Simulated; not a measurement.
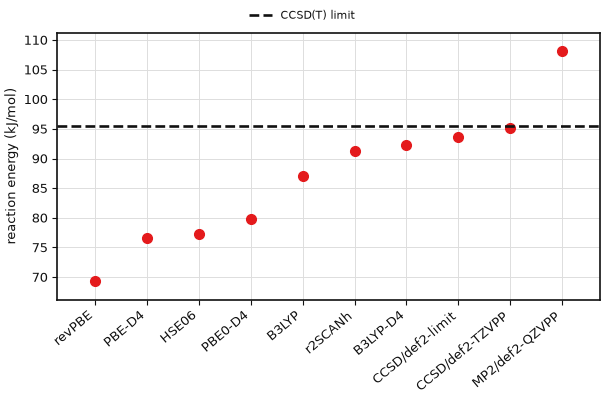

Electronic reaction energy of CH₇Al₂N (C[N]([AlH2])[AlH2]) + SiH₄O (O[SiH3]) → AlSiH₅O (O[SiH2][AlH2]) + CH₆AlN (C[NH][AlH2]) (SMILES in brackets) at several levels (functionals in def2-TZVPP unless a basis is named), isolated molecules at PBE0-D4 triple-zeta geometries, minima by their frequencies, no zero-point or thermal terms. The line is frozen-core CCSD(T) at the basis limit (MP2 extrapolated from triple and quadruple zeta, plus CCSD(T) less MP2 in a smaller set). No dispersion term is added to revPBE, HSE06, B3LYP and r2SCANh. The distance of CCSD/def2-TZVPP and MP2/def2-QZVPP to the limit includes basis error.

> What range do the values span, the line included?

From 69.3 kJ/mol (revPBE) to 108.1 kJ/mol (MP2/def2-QZVPP).

> What do zero-point energy and temperature add?

Zero-point change 6.0 kJ/mol; at 298.15 K and 1 bar the CCSD(T) limit plus thermal terms gives an enthalpy of reaction of 101.7 and a free energy of 100.6 kJ/mol (harmonic PBE0-D4 modes, ideal gas).
